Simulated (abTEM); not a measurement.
# Intensity of 110 against tilt in Cu₂O

Cu₂O (space group Pn3̄m, No. 224), with a = 4.327 Å. A beam of 200 keV electrons is tilted in steps through the Bragg condition of 110 (1.0 on the axis, a tilt of 4.10 mrad), in a multislice simulation (abTEM) with the atoms at rest. It is also turned 55 mrad off the zone axis [001], so that at the Bragg condition 66 % or more of the intensity stays in the row of reflections through the direct beam and 110.

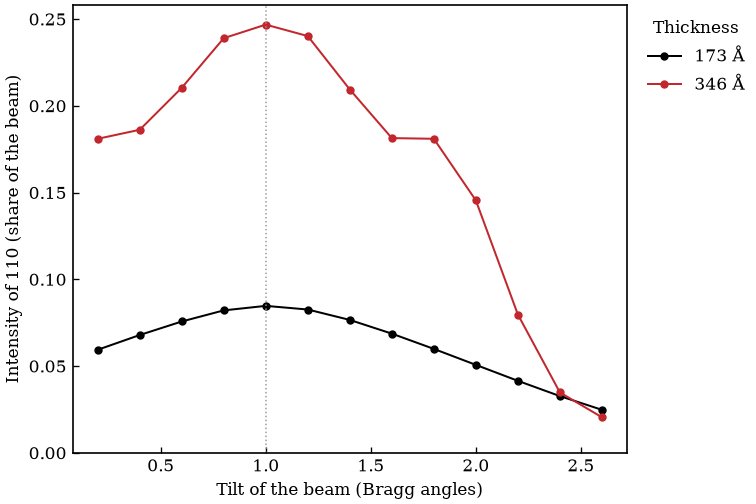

Behind 173 Å the curve is a single broad hump of 8.5 %. Behind 346 Å the highest value shown is 25 %, at the Bragg condition. The potential includes the change by bonding. With free atoms alone the curve for 346 Å would differ by up to 18 % of its highest value; such differences let electron diffraction measure bonding.

Cost of the run (abTEM, rocking curves, Cu2O): 75 s of wall time on 1 thread of Arm Neoverse N1, shared host.
